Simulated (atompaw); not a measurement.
**N: pseudopotential generation**

System: nitrogen (N, Z = 7), core [He], reference valence 2s2 2p3, valence charge 5.
Method: PAW (atompaw) potential, PBE, scalar-relativistic, made with atompaw 4.2.0.5.

**Results in brief**

- outcome: generated
- cutoffs needed: 21 Ry and 25 Ry (the cutoffs, on a coarse ladder, from which the occupation-weighted sum of valence levels, in a spherical-Bessel basis at the reference potential, stays within 10 and 1 mRy of its value at 400 Ry); ghost states and empty shells don't enter this sum
- ghost test: no ghost state below the valence levels in the s, p, d, f channels (spherical-Bessel basis up to 400 Ry, 20 bohr box)
- lowest eigenvalue of the overlap operator S in a Bessel basis (separate test): 0.59 (s channel)
- overlap eigenvalues printed by atompaw (projector basis): 0.0513, 0.226, 29.7, 78.4, 595
- share of each valence orbital outside the PAW sphere: 2s 29 %, 2p 37 %
- range over which the phases arctan(r u′/u) at the test radius agree within 0.05 rad (a looser test near the poles than one of phase shifts): s: over the whole range computed; p: over the whole range computed; d: up to about 2.8 Ry
- valence energy, all-electron and PAW: −27.6071 and −27.6072 Ry
- hardware: 1 CPU thread, shared host
- wall time: 1.7 s

**Input file**
```
N 7
GGA-PBE scalarrelativistic loggrid 1500 logderivrange -3 5 201
2 2 0 0 0 0
2 1 3
0 0 0
c
v
v
2
1.55 1.34 1.10 1.45
y
-0.6
n
y
1.05
n
y
0.1
n
custom polynom2 7 10 vanderbiltortho besselshape
bessel
1.55
1.55
1.55
1.55
1.55
```

The lines that ask for output files, and the closing END, are left off the end of the input.

Launched with:
```bash
atompaw < N.input > N.log
```

**Log**
```
 Completed calculations for N (AE)

 Exchange-correlation type: GGA, Perdew-Burke-Ernzerhof

 Radial integration grid is logarithmic
 r0 =   1.0695298E-03 h =   7.4867086E-03   n =      1500 rmax =   8.0000000E+01

 Scalar relativistic calculation

 AEatom converged in  28 iterations
   nz     =   7.00
   delta  =       6.724065162209E-17

 All Electron Orbital energies:
  n  l      occupancy      energy
  1  0      2.0000000E+00 -2.8276448E+01
  2  0      2.0000000E+00 -1.3658137E+00
  2  1      3.0000000E+00 -5.2109561E-01

 Total energy
   Total                    :     -108.90608090310923

 ---
 Completed calculations for N (SC)

 Exchange-correlation type: GGA, Perdew-Burke-Ernzerhof

 Radial integration grid is logarithmic
 r0 =   1.0695298E-03 h =   7.4867086E-03   n =      1500 rmax =   8.0000000E+01

 Scalar relativistic calculation

 SCatom converged in   1 iterations
   nz     =   7.00
   delta  =       8.403900824491E-17

 Valence Electron Orbital energies:
  n  l      occupancy      energy
   2  0      2.0000000E+00 -1.3658137E+00
   2  1      3.0000000E+00 -5.2109561E-01

 Total energy
   Total                    :     -108.90608090143520
   Valence                  :      -27.60714348542916

 PAW parameters:
       lmax =            2
         rc =    1.5579097308230050
        irc =          974
   rc_shape =    1.3411130975560019
    rc_vloc =    1.1037065723929933
    rc_core =    1.4563259281484151
   Vloc: truncated form - Vps(r)=A.sin(qr)/r for r<rc
   Projector type: improved polynomial pseudization + Vanderbilt ortho.
   Bessel compensation charge shape zeroed at   1.3411E+00

 Number of basis functions     5
 No.   n  nodes  l      Energy         Cp coeff         Occ
  1    2    1    0   -0.1365814E+01  0.8073712E+03  0.2000000E+01
  2  999    2    0   -0.6000000E+00  0.1338840E+03  0.0000000E+00
  3    2    0    1   -0.5210956E+00 -0.1200399E+03  0.3000000E+01
  4  999    1    1    0.1050000E+01 -0.8482999E+00  0.0000000E+00
  5  999    0    2    0.1000000E+00 -0.3444605E+02  0.0000000E+00

 Eigenvalues of overlap operator (in the basis of projectors):
    1        5.12667800E-02
    2        2.26321819E-01
    3        2.97224085E+01
    4        7.84090212E+01
    5        5.94552077E+02

 Orbital leakage outside PAW augmentation regions
   orb  is_core?  %out_of_sphere
   1 0    T           0.00
   2 0    F          28.77
   2 1    F          37.48

 Summary of PAW energies
   Total valence energy     :    -27.60720163505160
   Smooth energy            :     14.27257286860554
   One center               :    -41.87977450365714
   Smooth kinetic           :      8.00302730633267
   Vloc energy              :      1.20784693443525
   Smooth exch-corr         :     -3.77171126981104
   One-center xc            :     -9.36101926554201
```

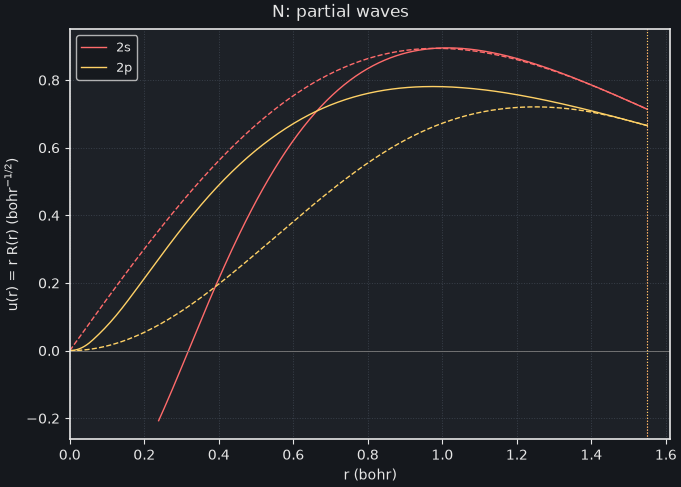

Figure 1. Partial waves u(r) = r R(r), all-electron (solid) and pseudo (dashed). Dotted lines mark the matching radii. The innermost oscillations of some all-electron curves aren't drawn. Pseudo-waves: 2s has no node; 2p has no node.

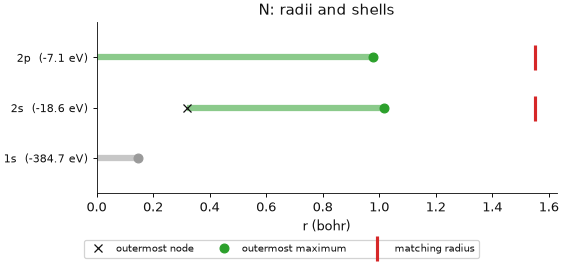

Figure 2. Outer shells of the all-electron reference atom: each bar runs from the outermost node (or the nucleus) to the outermost maximum of u(r); the tick is the radius chosen for the pseudo-wave. Shells without a tick have no pseudo-wave of their own. Levels, nodes and maxima are from ld1.x, scalar-relativistic.

- Radii against the shells: 2s: 1.55 bohr, outside the maximum; 2p: 1.55 bohr, outside the maximum.

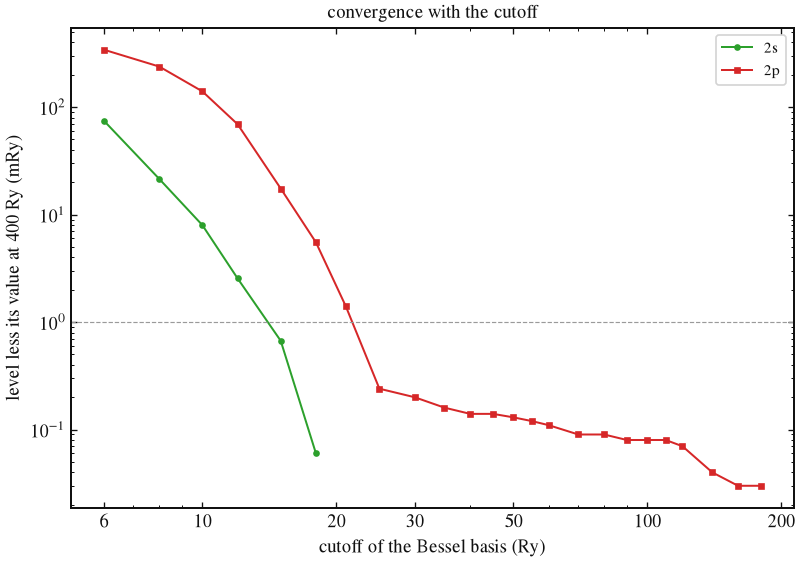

Figure 3. The pseudo-atom Hamiltonian at the reference potential is diagonalised in spherical Bessel functions (20 bohr box) up to the cutoff. Curves: distance of each valence level from its value at 400 Ry.

- Cutoffs for 10 and 1 mRy in the occupation-weighted sum of levels: 21 Ry and 25 Ry, on the ladder of cutoffs that was run.
- Hardest occupied shell: 2p: its level needs 25 Ry to come within 1 mRy, against 15 Ry for 2s.
- Cutoffs from which each level stays within 1 mRy: 2s: 15 Ry; 2p: 25 Ry.

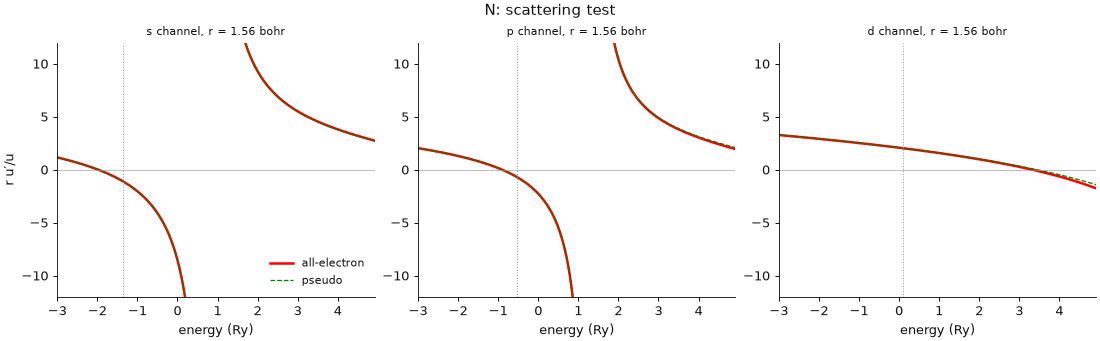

Figure 4. Logarithmic derivatives r u′/u at the test radius against energy, all-electron atom (solid) and pseudo-atom (dashed). Here u = r R(r). The dotted line marks the reference energy of the channel.

- Zeros of the logarithmic derivative: s: all-electron -2.0 Ry, pseudo -2.0 Ry; p: all-electron -0.9 Ry, pseudo -0.9 Ry; d: all-electron 3.3 Ry, pseudo 3.4 Ry.
- Poles, where the radial function vanishes at the test radius: s: all-electron at 0.8 Ry, pseudo at 0.8 Ry; p: all-electron at 1.3 Ry, pseudo at 1.3 Ry; d: all-electron at no energy in the range, pseudo at no energy in the range.
